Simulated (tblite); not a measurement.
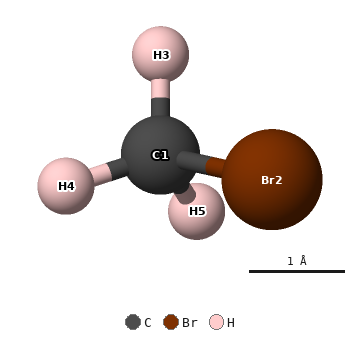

**Figure 1.** The input geometry (ball-and-stick view, seen at a tilt; atoms are numbered from 1 in the order of the input).

**Molecular dynamics of CH$_{3}$Br**

CH$_{3}$Br (bromomethane), computed with GFN2-xTB Langevin dynamics, gas phase (tblite 0.8.0).

**The input**
```
{"job": {"kind": "md", "xc": "GFN2-xTB", "basis": "xTB", "temperature": 200, "steps": 2000, "every": 50}, "charge": 0, "multiplicity": 1}
C     -0.183617    -0.001698     0.003868
Br     1.752428     0.021016    -0.073167
H     -0.549072    -0.539919    -0.864554
H     -0.532911     1.025563    -0.003811
H     -0.478206    -0.502109     0.920479
```

The first line tells a small driver script what to run in tblite; the rest is the geometry in Å.

Launch command:
```bash
OMP_NUM_THREADS=1 python <driver script> task.json out
```

**What the program printed**
```
t/fs     T/K      E/eV
    0.0    77.6   -210.76604
   25.0    64.2   -210.73688
   50.0   149.7   -210.73602
   75.0   103.4   -210.74187
  100.0   139.1   -210.72828
  125.0   226.6   -210.71461
  150.0   181.4   -210.68329
  175.0   238.9   -210.70167
  200.0   172.5   -210.68687
  225.0   191.6   -210.70861
  250.0   163.9   -210.70385
  275.0   149.8   -210.69237
  300.0   169.9   -210.66493
  325.0   138.0   -210.65286
  350.0   211.2   -210.68556
  375.0   178.7   -210.64167
  400.0   119.4   -210.63753
  425.0   228.8   -210.71189
  450.0   170.2   -210.68932
  475.0   252.1   -210.74676
  500.0   163.1   -210.69342
  525.0   407.7   -210.73492
  550.0   232.6   -210.63105
  575.0   292.1   -210.65122
  600.0   295.3   -210.66233
  625.0   272.3   -210.71322
  650.0   192.9   -210.66008
  675.0   199.1   -210.73725
  700.0   162.8   -210.72568
  725.0   110.4   -210.65378
  750.0    78.5   -210.63977
  775.0   199.5   -210.67695
  800.0    92.4   -210.65838
  825.0   216.5   -210.73522
  850.0   139.1   -210.70097
  875.0   182.2   -210.73212
  900.0   168.1   -210.71761
  925.0   137.0   -210.72116
  950.0    98.0   -210.73225
  975.0   159.8   -210.66793
 1000.0   149.2   -210.69501
```

**Trajectory as extended XYZ (Å, eV, eV/Å), 36 of the 41 frames kept, from step=0 to step=40**
```
5
Properties=species:S:1:pos:R:3:forces:R:3 step=0 time_fs=0.0 energy=-210.76604 temperature=77.6
C    -0.1836   -0.0017    0.0039    0.0014   0.0014   0.0011
Br    1.7524    0.0210   -0.0732   -0.0056  -0.0004  -0.0003
H    -0.5491   -0.5399   -0.8646    0.0019  -0.0010   0.0002
H    -0.5329    1.0256   -0.0038    0.0012   0.0023  -0.0010
H    -0.4782   -0.5021    0.9205    0.0011  -0.0023   0.0000
5
Properties=species:S:1:pos:R:3:forces:R:3 step=1 time_fs=25.0 energy=-210.73688 temperature=64.2
C    -0.2310    0.0044    0.0068    0.0976   0.5487   0.1163
Br    1.7402    0.0093   -0.0850   -0.5106  -0.0694   0.0795
H    -0.5948   -0.4711   -0.9047    0.0493   0.0673   0.2356
H    -0.5396    1.0718    0.0444    0.1420  -0.8117   0.0194
H    -0.5472   -0.5385    0.9099    0.2216   0.2650  -0.4507
5
Properties=species:S:1:pos:R:3:forces:R:3 step=2 time_fs=50.0 energy=-210.73602 temperature=149.7
C    -0.2009    0.0627   -0.0254    0.2221   0.5720  -0.6907
Br    1.7313   -0.0478   -0.1172    0.0515  -0.2283  -0.0284
H    -0.6298   -0.2418   -0.9833    0.1534  -0.1546   0.2872
H    -0.3929    1.1134    0.1242   -0.2765   0.2937   0.0855
H    -0.5586   -0.4988    0.8070   -0.1504  -0.4829   0.3464
5
Properties=species:S:1:pos:R:3:forces:R:3 step=3 time_fs=75.0 energy=-210.74187 temperature=103.4
C    -0.2091    0.1494   -0.0166    0.1601  -0.5673  -0.2773
Br    1.7042   -0.1014   -0.1509    0.0655   0.0450   0.0435
H    -0.6220   -0.0050   -1.0014   -0.1444  -0.3098  -0.1902
H    -0.4211    1.1480    0.2640   -0.0070   0.9119   0.4562
H    -0.5890   -0.5537    0.7134   -0.0742  -0.0797  -0.0322
5
Properties=species:S:1:pos:R:3:forces:R:3 step=5 time_fs=125.0 energy=-210.71461 temperature=226.6
C    -0.2197    0.2424    0.1571   -0.0044  -0.1235   0.3051
Br    1.6418   -0.1920   -0.1856    0.0654   0.3623  -0.1489
H    -0.7674    0.3176   -0.7798    0.1712  -0.0090   0.0902
H    -0.3306    1.1496    0.7609    0.2987  -0.1965  -0.3039
H    -0.5283   -0.6162    0.7375   -0.5309  -0.0332   0.0575
5
Properties=species:S:1:pos:R:3:forces:R:3 step=6 time_fs=150.0 energy=-210.68329 temperature=181.4
C    -0.2355    0.2517    0.2007   -0.4471  -2.0182   0.1296
Br    1.5817   -0.2109   -0.2108    0.2826  -0.1995  -0.0353
H    -0.7440    0.4163   -0.7240   -0.3794  -0.0753  -0.5454
H    -0.2076    1.1379    0.7419   -0.0423   1.3935   1.0930
H    -0.7201   -0.5850    0.7859    0.5863   0.8994  -0.6418
5
Properties=species:S:1:pos:R:3:forces:R:3 step=7 time_fs=175.0 energy=-210.70167 temperature=238.9
C    -0.2463    0.3405    0.2642    0.0644   0.2679  -1.4223
Br    1.5543   -0.2454   -0.2342   -0.2161  -0.1035   0.3904
H    -0.6751    0.5966   -0.7162   -0.1056   0.1169   0.4072
H    -0.1718    1.2204    0.8769    0.0651   0.1091   0.2693
H    -0.8509   -0.4355    0.6923    0.1923  -0.3904   0.3554
5
Properties=species:S:1:pos:R:3:forces:R:3 step=8 time_fs=200.0 energy=-210.68687 temperature=172.5
C    -0.1924    0.4126    0.2691    0.1756   0.9564  -0.4460
Br    1.5442   -0.2873   -0.2875   -0.1381   0.3193   0.1375
H    -0.7632    0.6375   -0.6438    0.3666   0.2959   0.3606
H    -0.1050    1.2765    0.9710    0.1520  -0.6813  -0.8213
H    -0.6783   -0.3933    0.7392   -0.5561  -0.8903   0.7692
5
Properties=species:S:1:pos:R:3:forces:R:3 step=9 time_fs=225.0 energy=-210.70861 temperature=191.6
C    -0.1545    0.4554    0.2648    0.4818  -1.0600   1.3769
Br    1.5277   -0.2977   -0.3553   -0.0206   0.2092  -0.2037
H    -0.7843    0.7414   -0.5356   -0.2677   0.3642  -0.6929
H     0.0729    1.2353    0.9837   -0.0094   0.2646  -0.2848
H    -0.5998   -0.3722    0.8317   -0.1840   0.2220  -0.1955
5
Properties=species:S:1:pos:R:3:forces:R:3 step=10 time_fs=250.0 energy=-210.70385 temperature=163.9
C    -0.1091    0.4757    0.2812   -0.3135  -0.3531   0.8520
Br    1.5083   -0.3062   -0.4127    0.0387  -0.4037  -0.0185
H    -0.7119    0.7636   -0.5624   -0.2016   0.1606  -0.1297
H     0.2454    1.3227    0.8535   -0.2749   0.2864   0.0447
H    -0.6893   -0.1988    0.9635    0.7513   0.3098  -0.7486
5
Properties=species:S:1:pos:R:3:forces:R:3 step=11 time_fs=275.0 energy=-210.69237 temperature=149.8
C    -0.0894    0.4870    0.3100   -0.0543   0.9696  -0.8830
Br    1.5146   -0.3229   -0.4495   -0.2320   0.0876   0.3871
H    -0.7274    0.7162   -0.5597    0.2740   0.1665   0.4444
H     0.1480    1.3805    0.8982    0.2286  -0.1277  -0.4846
H    -0.6277   -0.1556    0.9512   -0.2163  -1.0960   0.5361
5
Properties=species:S:1:pos:R:3:forces:R:3 step=13 time_fs=325.0 energy=-210.65286 temperature=138.0
C    -0.0648    0.4739    0.4199    1.4849  -0.8523   1.7047
Br    1.5440   -0.3808   -0.4647   -0.9340   0.5539   0.5188
H    -0.8601    0.4564   -0.2542   -0.9495   0.0472  -1.0244
H     0.2007    1.4695    0.7679    0.1130  -0.0778  -0.3471
H    -0.3079   -0.1369    1.3262    0.2856   0.3291  -0.8521
5
Properties=species:S:1:pos:R:3:forces:R:3 step=14 time_fs=350.0 energy=-210.68556 temperature=211.2
C     0.0461    0.3663    0.3693   -1.0378   1.2130  -0.0705
Br    1.5316   -0.4141   -0.4451    0.8774  -0.8199  -0.4781
H    -0.8193    0.3502   -0.3183    0.4627   0.0493   0.2733
H     0.3565    1.3957    0.5761   -0.3989  -0.0185  -0.0029
H    -0.2340   -0.0979    1.2972    0.0966  -0.4239   0.2782
5
Properties=species:S:1:pos:R:3:forces:R:3 step=15 time_fs=375.0 energy=-210.64167 temperature=178.7
C    -0.0783    0.3475    0.3924   -0.9626  -0.0708  -1.2893
Br    1.5597   -0.4582   -0.4462   -0.9777   0.4876   0.5618
H    -0.9468    0.2665   -0.3514    1.3879   0.1291   0.8136
H     0.0941    1.3951    0.6416    0.2193  -0.2645  -0.2187
H    -0.3758   -0.1946    1.2763    0.3330  -0.2814   0.1326
5
Properties=species:S:1:pos:R:3:forces:R:3 step=16 time_fs=400.0 energy=-210.63753 temperature=119.4
C    -0.0293    0.2072    0.3055   -0.8989  -0.2909   2.5202
Br    1.5347   -0.4474   -0.4546    1.0082  -0.3271  -0.5487
H    -0.8406    0.1768   -0.3646   -0.7617   0.0698  -1.0801
H     0.0962    1.2252    0.6929    0.1296  -0.2982  -0.1143
H    -0.3355   -0.4813    1.1613    0.5228   0.8464  -0.7771
5
Properties=species:S:1:pos:R:3:forces:R:3 step=17 time_fs=425.0 energy=-210.71189 temperature=228.8
C    -0.1984    0.2039    0.2544    0.6510  -0.5972   0.7183
Br    1.5334   -0.4497   -0.5009   -0.7970   0.3520   0.3188
H    -0.9482    0.1589   -0.4986   -0.2798   0.1489  -0.7175
H    -0.0601    1.2073    0.6538    0.0858  -0.2045  -0.1586
H    -0.4957   -0.5002    1.0454    0.3400   0.3007  -0.1610
5
Properties=species:S:1:pos:R:3:forces:R:3 step=18 time_fs=450.0 energy=-210.68932 temperature=170.2
C    -0.1774    0.1211    0.1150   -1.0560   1.1742  -1.0755
Br    1.4974   -0.4478   -0.5360    0.6464  -0.2948  -0.3502
H    -0.9390    0.1588   -0.7143    0.8674   0.0575   0.6868
H    -0.0468    1.1045    0.5659   -0.0978   0.0455  -0.1803
H    -0.5220   -0.5403    0.8531   -0.3601  -0.9824   0.9193
5
Properties=species:S:1:pos:R:3:forces:R:3 step=19 time_fs=475.0 energy=-210.74676 temperature=252.1
C    -0.2133    0.1816    0.0363   -0.5292   0.1778  -0.2126
Br    1.5154   -0.4525   -0.5727   -0.1804   0.1676   0.0941
H    -0.9310    0.1169   -0.7923    0.3377  -0.0201   0.1834
H    -0.1683    1.2112    0.3905    0.3157  -0.0827  -0.1703
H    -0.5519   -0.4414    0.8516    0.0561  -0.2426   0.1055
5
Properties=species:S:1:pos:R:3:forces:R:3 step=21 time_fs=525.0 energy=-210.73492 temperature=407.7
C    -0.1723    0.1352   -0.1593   -0.8597   0.1440  -0.0397
Br    1.5640   -0.4880   -0.6001    0.6217  -0.2528   0.0153
H    -0.8917   -0.4893   -0.7120    0.1773   0.2238   0.4202
H    -0.2453    1.1589   -0.5166   -0.0710   0.0631   0.0338
H    -0.3456    0.1137    0.9253    0.1318  -0.1782  -0.4296
5
Properties=species:S:1:pos:R:3:forces:R:3 step=22 time_fs=550.0 energy=-210.63105 temperature=232.6
C    -0.2924    0.1107   -0.2431   -0.0075  -0.8980  -1.5535
Br    1.6009   -0.5211   -0.6463   -1.1673   0.4479   0.2492
H    -0.9849   -0.7154   -0.6209    0.9666   1.2379   0.5097
H    -0.4577    1.0709   -0.7628    0.1771  -0.6997   0.1091
H    -0.3718    0.2518    0.8066    0.0312  -0.0880   0.6855
5
Properties=species:S:1:pos:R:3:forces:R:3 step=23 time_fs=575.0 energy=-210.65122 temperature=292.1
C    -0.1825   -0.0250   -0.4312   -0.8154   1.0285   1.2969
Br    1.5864   -0.5270   -0.7110    1.3089  -0.5184  -0.6267
H    -0.8955   -0.7816   -0.7309    0.0716  -0.0635  -0.0773
H    -0.3838    0.9446   -0.8911   -0.0075  -0.2471  -0.2625
H    -0.2066    0.1518    0.6596   -0.5576  -0.1995  -0.3304
5
Properties=species:S:1:pos:R:3:forces:R:3 step=24 time_fs=600.0 energy=-210.66233 temperature=295.3
C    -0.3060   -0.0790   -0.5582    0.9715   1.3083   0.5571
Br    1.6155   -0.5641   -0.7789   -0.7230   0.3089   0.3383
H    -0.8304   -0.9263   -0.8549   -0.9149  -1.2030  -0.6770
H    -0.4861    0.7985   -1.1791    0.0344  -0.2688  -0.0775
H    -0.5941    0.1721    0.4700    0.6321  -0.1455  -0.1409
5
Properties=species:S:1:pos:R:3:forces:R:3 step=25 time_fs=625.0 energy=-210.71322 temperature=272.3
C    -0.2465   -0.2021   -0.7175   -0.3305  -0.1935   0.2694
Br    1.6328   -0.5854   -0.8328    0.3243  -0.0465   0.2132
H    -0.7659   -1.1517   -0.9242    0.0421   0.6835  -0.1718
H    -0.4113    0.6114   -1.4122   -0.3689  -0.2370  -0.3205
H    -0.5336    0.1594    0.2728    0.3330  -0.2066   0.0097
5
Properties=species:S:1:pos:R:3:forces:R:3 step=26 time_fs=650.0 energy=-210.66008 temperature=192.9
C    -0.2392   -0.2969   -0.8502   -0.1809  -0.4014   0.7299
Br    1.6776   -0.5989   -0.8855    0.0041  -0.0380  -0.1865
H    -0.7395   -1.3076   -0.8136    0.3918   1.3379  -0.3933
H    -0.5130    0.4107   -1.6281   -0.0526  -0.6404  -0.3844
H    -0.4096    0.2481    0.0763   -0.1625  -0.2580   0.2343
5
Properties=species:S:1:pos:R:3:forces:R:3 step=27 time_fs=675.0 energy=-210.73725 temperature=199.1
C    -0.2546   -0.3499   -0.9599    0.5423   0.5722   0.1265
Br    1.7051   -0.6149   -0.9332   -0.4685   0.0770  -0.0067
H    -0.6961   -1.3108   -0.7324   -0.1309   0.0310  -0.2373
H    -0.5013    0.0724   -1.9419   -0.0323  -0.4135   0.3567
H    -0.4885    0.3803   -0.1747    0.0893  -0.2667  -0.2392
5
Properties=species:S:1:pos:R:3:forces:R:3 step=29 time_fs=725.0 energy=-210.65378 temperature=110.4
C    -0.2503   -0.4299   -1.1102    0.7045  -1.1257   1.5782
Br    1.7154   -0.6604   -0.9765   -0.4411   0.0834  -0.2499
H    -0.6531   -1.2930   -0.5606    0.0335   0.0265  -0.3750
H    -0.5600   -0.4618   -2.1283   -0.0807   0.4423  -0.4145
H    -0.4647    0.4117   -0.4728   -0.2163   0.5735  -0.5388
5
Properties=species:S:1:pos:R:3:forces:R:3 step=30 time_fs=750.0 energy=-210.63977 temperature=78.5
C    -0.2242   -0.5005   -1.1212   -0.0168  -0.0563  -0.1602
Br    1.6831   -0.6670   -1.0081    0.5661  -0.5608   0.2174
H    -0.8020   -1.2037   -0.5268    0.4627  -0.1923   0.1450
H    -0.4498   -0.6620   -2.1745   -0.2776   0.4548   0.1531
H    -0.3457    0.4928   -0.7235   -0.7344   0.3546  -0.3552
5
Properties=species:S:1:pos:R:3:forces:R:3 step=31 time_fs=775.0 energy=-210.67695 temperature=199.5
C    -0.3084   -0.5023   -1.1336    0.4844  -0.1501   0.4251
Br    1.6611   -0.6758   -1.0224   -0.4820  -0.0876   0.0978
H    -0.7906   -1.2711   -0.5334    0.2971  -0.0357   0.1899
H    -0.5413   -0.7241   -2.1705   -0.1786   0.6773   0.0365
H    -0.5279    0.4836   -0.6969   -0.1209  -0.4040  -0.7493
5
Properties=species:S:1:pos:R:3:forces:R:3 step=32 time_fs=800.0 energy=-210.65838 temperature=92.4
C    -0.2641   -0.5082   -1.0940   -0.1557  -1.0229   1.2642
Br    1.6467   -0.6603   -1.0275    0.5918   0.3392  -0.2533
H    -0.5299   -1.3497   -0.4146   -0.4837   0.7765  -0.2694
H    -0.6171   -0.7718   -2.0726   -0.0815   0.3316  -0.4164
H    -0.5915    0.4623   -0.7023    0.1290  -0.4245  -0.3251
5
Properties=species:S:1:pos:R:3:forces:R:3 step=33 time_fs=825.0 energy=-210.73522 temperature=216.5
C    -0.2873   -0.5130   -1.0014    0.0849  -0.0560  -0.4341
Br    1.6223   -0.6280   -1.0132    0.6556  -0.0730   0.1127
H    -0.6605   -1.2286   -0.2832   -0.1514   0.0672   0.1843
H    -0.5836   -0.8015   -2.0100   -0.2902   0.2114   0.1487
H    -0.5220    0.5197   -0.7632   -0.2989  -0.1496  -0.0116
5
Properties=species:S:1:pos:R:3:forces:R:3 step=34 time_fs=850.0 energy=-210.70097 temperature=139.1
C    -0.3627   -0.5007   -0.9987    0.3923  -1.0079  -0.6949
Br    1.5887   -0.5851   -0.9709   -0.0437  -0.3075   0.0630
H    -0.7988   -1.1967   -0.2731    0.2890   0.2607  -0.2742
H    -0.6716   -0.7272   -2.0323    0.0421  -0.0088   0.5437
H    -0.5355    0.5112   -0.7736   -0.6798   1.0635   0.3624
5
Properties=species:S:1:pos:R:3:forces:R:3 step=35 time_fs=875.0 energy=-210.73212 temperature=182.2
C    -0.3927   -0.4380   -1.0334    0.3150  -0.0793   1.1283
Br    1.5445   -0.5467   -0.9246    0.1252   0.0387  -0.1777
H    -0.7355   -1.3299   -0.4878   -0.1905   0.5301  -0.2282
H    -0.6988   -0.4518   -2.0550   -0.1067  -0.0023  -0.5338
H    -0.6573    0.5047   -0.5340   -0.1430  -0.4873  -0.1887
5
Properties=species:S:1:pos:R:3:forces:R:3 step=37 time_fs=925.0 energy=-210.72116 temperature=137.0
C    -0.4284   -0.2269   -0.8790    0.8251   0.2929  -1.1916
Br    1.5274   -0.4190   -0.8993   -0.2548  -0.1628   0.1160
H    -0.8980   -1.1849   -0.8859   -0.0766  -0.6130   0.1278
H    -0.6370    0.2832   -1.8285   -0.2071   0.0332   0.4833
H    -0.6691    0.3399   -0.0137   -0.2866   0.4497   0.4645
5
Properties=species:S:1:pos:R:3:forces:R:3 step=38 time_fs=950.0 energy=-210.73225 temperature=98.0
C    -0.3559   -0.1473   -0.7772   -0.3461  -0.4492  -1.0979
Br    1.5328   -0.4211   -0.8878    0.4972  -0.0966  -0.1639
H    -0.8548   -1.1115   -0.9525    0.1650   0.3261   0.2443
H    -0.6644    0.5452   -1.5702    0.1472  -0.0770   0.3282
H    -0.5280    0.2394    0.1949   -0.4634   0.2968   0.6893
5
Properties=species:S:1:pos:R:3:forces:R:3 step=39 time_fs=975.0 energy=-210.66793 temperature=159.8
C    -0.4406   -0.1529   -0.6364    0.6616  -0.9638   0.2629
Br    1.5441   -0.4283   -0.8609   -0.8640   0.1065   0.0988
H    -0.9220   -1.0714   -1.0537    0.3755   0.7482   0.7087
H    -0.6892    0.6846   -1.2610   -0.0947   0.3562   0.0558
H    -0.5915    0.0222    0.4560   -0.0783  -0.2471  -1.1262
5
Properties=species:S:1:pos:R:3:forces:R:3 step=40 time_fs=1000.0 energy=-210.69501 temperature=149.2
C    -0.3737   -0.1699   -0.5604    0.0579  -0.6653   1.1503
Br    1.5226   -0.4158   -0.8220    0.3130   0.2742  -0.0536
H    -0.8004   -0.9815   -1.1291   -0.4632  -0.1155   0.0260
H    -0.7163    0.7816   -0.9387    0.1539   0.1647   0.1392
H    -0.5445   -0.3169    0.5466   -0.0617   0.3418  -1.2619
```

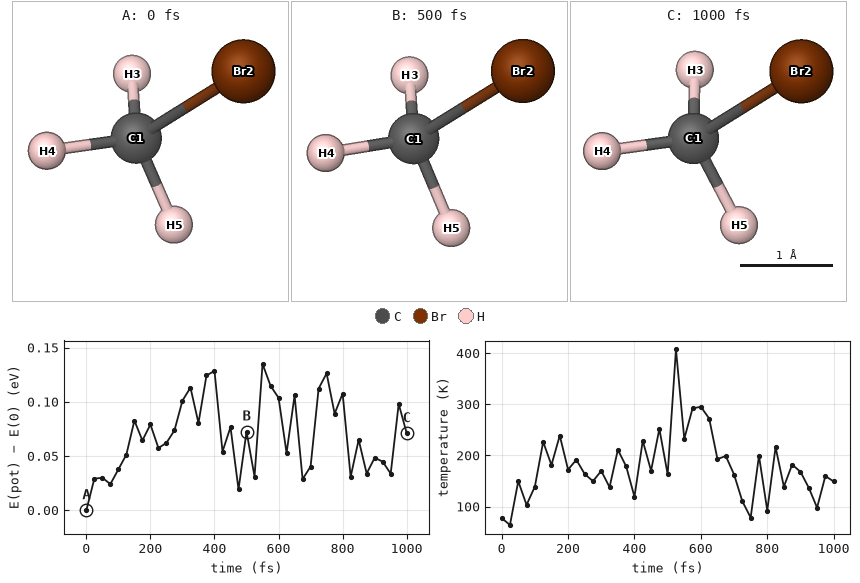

**Figure 2.** Frames of the molecular dynamics (ball-and-stick, seen at a tilt) above the curves, on which the letters mark them. The trajectory kept here has 41 frames over 1000 fs. The temperature starts at 78 K, ranges from 64 to 408 K and averages 188 K over the second half. The potential energy ends 0.071 eV above its first value. After an unweighted best fit of the last frame on the first, the root-mean-square displacement is 0.05 Å.

**Summary**

```tsv
quantity	value
outcome	finished
mean temperature over the second half	188 K
trajectory	41 frames kept, 1000 fs
hardware	1 CPU thread, shared host
wall time	6.1 s
peak memory	0.18 GiB
```

Hardware: one thread of Arm Neoverse N1. The machine was shared with other jobs.
